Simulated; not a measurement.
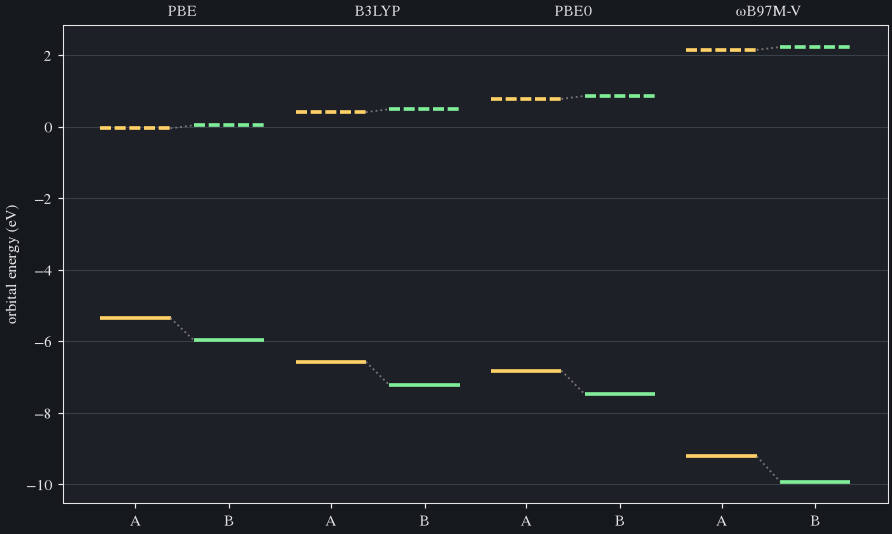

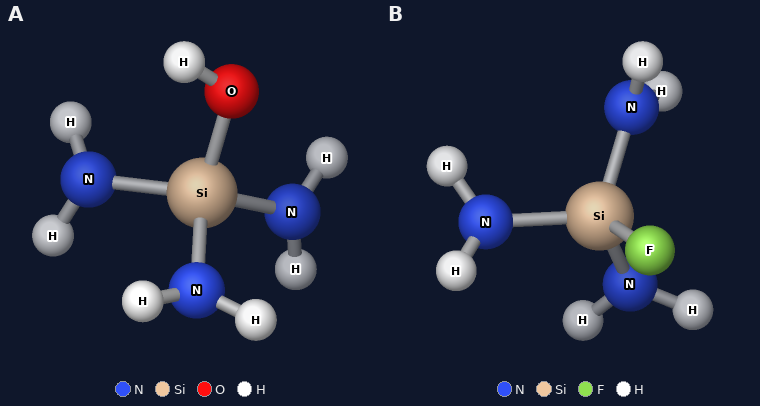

One change: A, SiN₃H₇O (SMILES N[Si](N)(N)O), becomes B, SiN₃H₆F (SMILES N[Si](N)(N)F). OH on Si is replaced by F. HOMO (solid) and LUMO (dashed) computed in def2-TZVPP at PBE0-D4/def2-TZVP geometries, both minima by their frequencies, gas phase. Empty levels above zero depend strongly on the basis.

Question: What does the change do to HOMO and LUMO?

Answer: PBE: the HOMO falls by 0.63 eV, the LUMO rises by 0.09 eV, and the separation goes from 5.30 to 6.02 eV. B3LYP: the HOMO falls by 0.65 eV, the LUMO rises by 0.08 eV, and the separation goes from 6.98 to 7.71 eV. PBE0: the HOMO falls by 0.66 eV, the LUMO rises by 0.08 eV, and the separation goes from 7.59 to 8.34 eV. ωB97M-V: the HOMO falls by 0.71 eV, the LUMO rises by 0.08 eV, and the separation goes from 11.36 to 12.15 eV.

Question: Do the functionals agree on the effect?

Answer: They agree on the direction for both levels; the HOMO shift lies between −0.71 and −0.63 eV and the LUMO shift between 0.08 and 0.09 eV, while the separations themselves differ by up to 6.1 eV between functionals.
